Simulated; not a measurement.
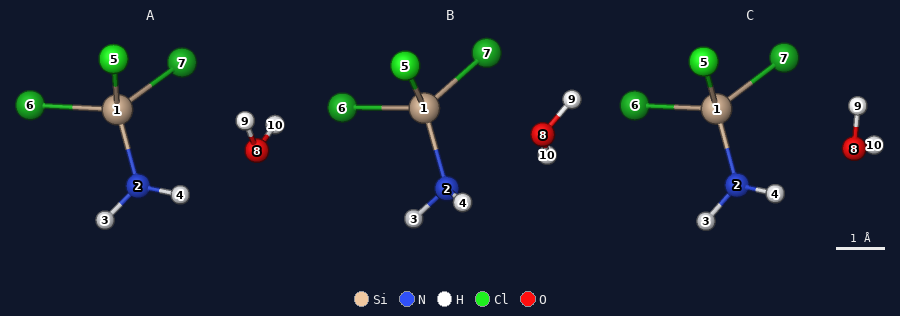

3 geometries from one relaxation of SiNH4OCl3, in shuffled order. Style: ball-and-stick. Shown at a tilt.

The run was meant to prepare an end point of a later path (reaction) calculation, from a guessed geometry; whether the relaxed structure still is that end point isn't judged here.

Computed with RKS PBE0-D4/6-31G*. Settings: no spin polarisation; force threshold 0.03 eV/Å; at most 50 steps.

Put them in the order of the run, from the start to the converged end.

B, C, A. They are steps 0, 6, 19, at +0.229 eV, +0.045 eV relative to the last. The largest move after the best rigid fit is that of H9, 0.96 Å. Largest moves by element: H 0.96 Å, O 0.46 Å, Cl 0.33 Å, Si 0.21 Å, N 0.21 Å. Some distances before and after: Si1–N2 1.771 → 1.683 Å, Si1–Cl5 2.044 → 2.066 Å, Si1–Cl6 2.059 → 2.041 Å, O8–H10 0.984 → 0.967 Å. Bond angles that change, for instance: Si1–N2–H3 113.6° → 121.1°, Cl6–Si1–Cl7 105.0° → 109.7°, Cl5–Si1–Cl7 109.2° → 105.0°. Among other motions, groups turn about Si1–N2 by about 30°. After 15 accepted moves (19 points after the start) the energy has fallen by 0.229 eV. The largest force component goes from 1.4 to 0.015 eV/Å. The line search rejected the trial steps at points 2, 7, 10, 14 of the run, counted from 0.

The PBE0-D4/6-31G* relaxation behind this (10 atoms in its input) needed 56 s of wall time on 4 threads of Intel Xeon Platinum 8259CL (Skylake/Cascade Lake), with a peak memory of 0.33 GiB. Launch command: `dft run input.yaml --threads 4 --pin off --max-ram 5120MiB --backend cpu --events-out ev --progress --plain --runs-dir out`. The host was shared with other jobs. The program was a development build.
